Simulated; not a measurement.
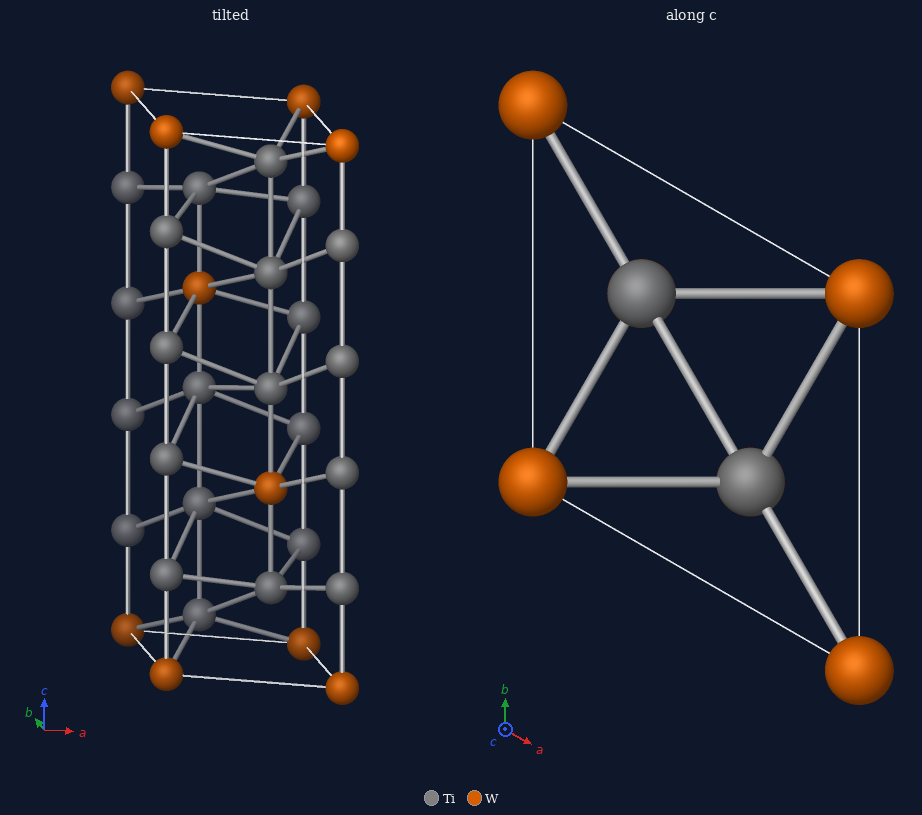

The image is a ball-and-stick drawing of a crystal, viewed slightly off an axis and along the c axis. Atoms at the boundary of the conventional unit cell (the box) are drawn once for each face, edge or corner they touch.

Ti4W, space group R-3m (No. 166), a = 4.586 Å, b = 4.586 Å, c = 13.882 Å, α = 90.00°, β = 90.00°, γ = 120.00°. Its origin is a structure type filled with these elements by a generator (whether the compound takes this form wasn't checked). Earlier steps of the study, as a rule a relaxation of our own, may have changed the cell and positions, so they can lie some per cent off the listed ones. It was the input of a calculation with the program.

This one geometry was computed with an electronic-structure code (DFT, plane waves, PAW) at three levels of theory: PBEsol, PBE and r2SCAN.

Which level gives the highest pressure at this volume, and what does that say about its equilibrium volume?

Answer. Highest: PBE (0.0 GPa), which points to the largest equilibrium volume. Lowest, with the smallest volume: PBEsol (-5.2 GPa). Levels within 0.5 GPa of each other can't be told apart.

How does the band gap change with the level of theory?

Answer. All levels give a metal.

Collect the results in a table.

Answer.
| level | cutoff (eV) | k-mesh of the run's cell | gap (eV) | pressure (GPa) |
| --- | --- | --- | --- | --- |
| PBEsol | 420 | 12×12×12 | metal | -5.2 |
| PBE | 420 | 12×12×12 | metal | 0.0 |
| r2SCAN | 500 | 12×12×12 | metal | -1.4 |

Gaps are taken on the k-mesh, the band path or extra points of each run.

Wall time of the runs with 5 atoms in the input: PBEsol single point, 2.4 min; PBE single point, 2.4 min; r2SCAN single point, 4.3 min. They ran on one thread of Arm Neoverse V2. Launch command: `dft run input.yaml --threads 1 --pin off --max-ram 3072MiB --backend cpu --events-out ev --progress --plain --runs-dir out`. This isn't a like-for-like benchmark. The hosts were shared with other jobs. The program was a development build.
